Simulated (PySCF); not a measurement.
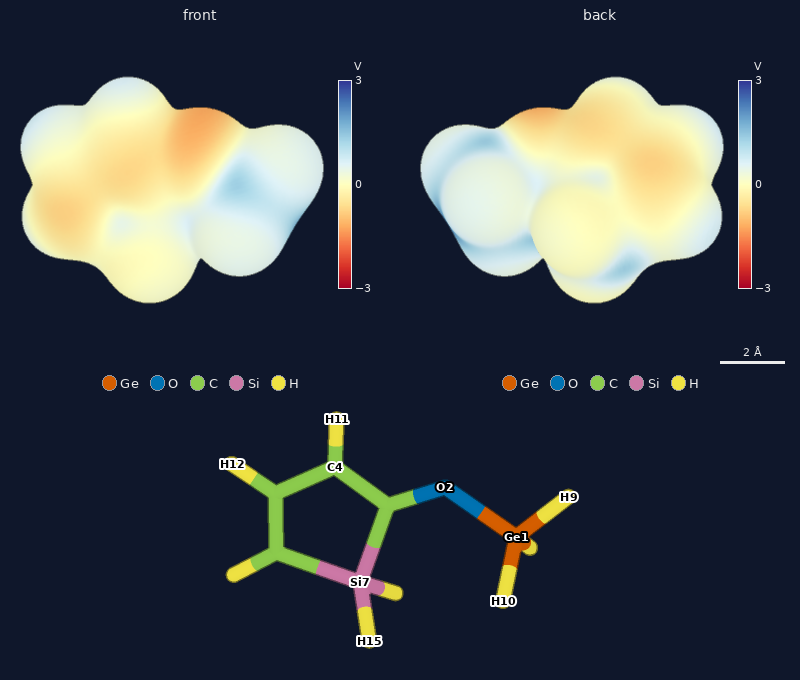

*C4H8GeOSi (SMILES [GeH3][O]C1=CC=C[SiH2]1). The molecular electrostatic potential painted on the density surface at 0.002 e/bohr³, seen from the front and from behind; the colour scale runs from red (negative) to blue (positive). The bare structure is drawn below in the same view.*

Geometry: PBE0-D3(BJ)/def2-SVP.

These are results of PySCF 2.14.0, CAM-B3LYP/def2-SVPD, SCF density, gas phase, not measurements.

```xyz
15

Ge    2.3943   -1.1500    0.6237
O     1.2327    0.1957    0.3324
C    -0.0519   -0.0055   -0.0020
C    -0.9095    1.0169   -0.2472
C    -2.2824    0.6351   -0.5998
C    -2.6087   -0.6785   -0.6573
Si   -1.0626   -1.6136   -0.2343
H     2.5045   -1.9753   -0.6698
H     3.6959   -0.4286    0.9777
H     1.8527   -2.0054    1.7821
H    -0.6012    2.0645   -0.1876
H    -3.0100    1.4284   -0.8088
H    -3.6091   -1.0282   -0.9148
H    -0.5050   -2.4772   -1.3218
H    -1.1159   -2.4344    1.0156
```

Describe the electrostatic potential map.

The most negative region (about −1.2 V) lies over O2, the most positive (about +1.9 V) over Ge1. O2 is a likely acceptor of a hydrogen bond.

Time and hardware: the TDDFT CAM-B3LYP/def2-SVPD run behind this (15 atoms in its input) took 3.2 min of wall time on one thread of Arm Neoverse V1, with a peak memory of 1.1 GiB. The host was shared with other jobs, which can slow a run.
